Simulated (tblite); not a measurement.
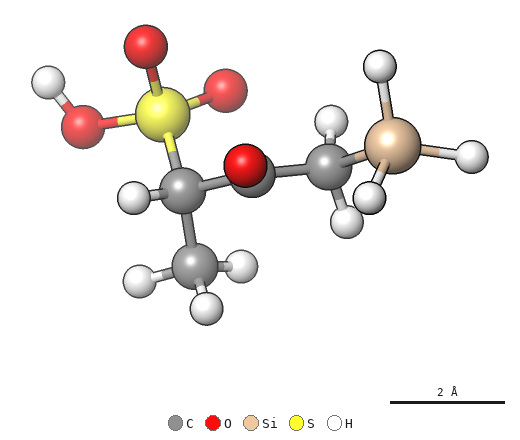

C4H10O4SSi, before the relaxation. The picture is a ball-and-stick view, seen at a tilt.

Level of theory: GFN2-xTB geometry optimisation, gas phase in tblite.

```xyz
20

C    -1.4354   -1.4385    0.1472
C    -1.0078   -0.0521    0.5480
C     0.4858   -0.0620    0.6207
O     1.0165    0.2129    1.6796
C     1.3497   -0.3651   -0.5461
Si    3.1028   -0.2154    0.1130
S    -1.5454    1.2499   -0.4795
O    -1.0954    2.5486    0.1907
O    -0.9647    1.2688   -1.8406
O    -3.2283    1.3694   -0.5787
H    -1.1078   -1.7287   -0.8491
H    -1.0212   -2.1478    0.9011
H    -2.5563   -1.4525    0.2271
H    -1.4021    0.1258    1.5860
H     1.1695    0.3243   -1.4019
H     1.1836   -1.4208   -0.8960
H     3.0986   -0.8979    1.4230
H     3.4128    1.2150    0.2922
H     4.0427   -0.8298   -0.8152
H    -3.5026    2.3066   -0.3243
```

Q: Predict the outcome.

A: Over 245 geometry steps the energy falls by 1.390 eV. The atom that moves furthest after the best rigid fit is H17 (2.35 Å). Largest moves by element: H 2.35 Å, O 1.29 Å, Si 1.17 Å, C 0.80 Å, S 0.72 Å. Near-neighbour distances that change, for instance: O4–Si6 2.644 → 3.358 Å, S7–O8 1.529 → 1.435 Å, S7–O10 1.690 → 1.616 Å, C5–Si6 1.879 → 1.946 Å. Bond angles that change, for instance: O8–S7–O9 106.1° → 118.5°, C2–S7–O10 113.2° → 101.4°, C1–C2–C3 106.9° → 115.5°. Among other motions, groups turn about C3–C5 by about 75°, C5–Si6 by about 25°, C2–S7 by about 20°.

Step by step:

```
step  E − E(0), eV
   0        0.0000
   1       -0.6613
   2       -0.7631
   3       -0.8459
   4       -0.9130
   5       -0.9547
   6       -0.9788
   7       -1.0017
   8       -1.0325
   9       -1.0614
  10       -1.0805
  22       -1.2127
  35       -1.2336
  47       -1.2401
  59       -1.2443
  72       -1.2500
  84       -1.2547
  97       -1.2651
 109       -1.2751
 121       -1.3078
 134       -1.3203
 146       -1.3284
 158       -1.3338
 171       -1.3361
 183       -1.3375
 196       -1.3502
 208       -1.3517
 220       -1.3031
 233       -1.3890
 245       -1.3899
```

Final geometry:

```xyz
20

C    -1.7908   -1.3984   -0.1896
C    -1.0073   -0.3789    0.6088
C     0.4198   -0.7819    0.9709
O     0.7167   -0.9471    2.1326
C     1.3628   -0.8812   -0.1464
Si    2.4739    0.7160   -0.1962
S    -0.8483    1.1242   -0.3766
O     0.0807    2.0210    0.2493
O    -0.6747    0.8222   -1.7572
O    -2.3106    1.7852   -0.1870
H    -1.3261   -1.5506   -1.1604
H    -1.8347   -2.3484    0.3406
H    -2.8030   -1.0344   -0.3525
H    -1.5318   -0.0853    1.5181
H     0.8656   -0.9831   -1.1042
H     2.0324   -1.7222    0.0217
H     2.5098    1.3520    1.1115
H     2.1059    1.5424   -1.3346
H     3.8129    0.1637   -0.4767
H    -2.2581    2.5955    0.3249
```

The end point in the same view:

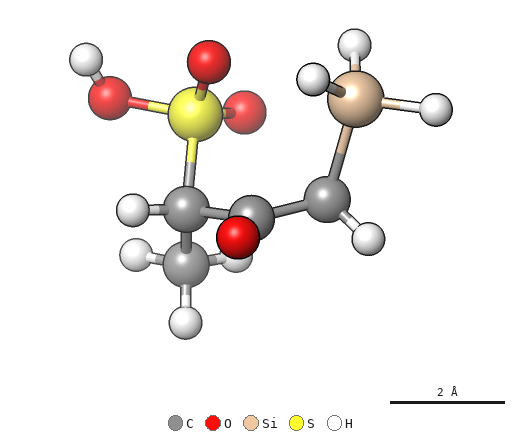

The GFN2-xTB geometry optimisation behind this (20 atoms in its input) needed 8.2 s (wall time) on one thread of Intel Xeon at 2.5 GHz, with a peak memory of 0.18 GiB. The host was shared with other jobs.
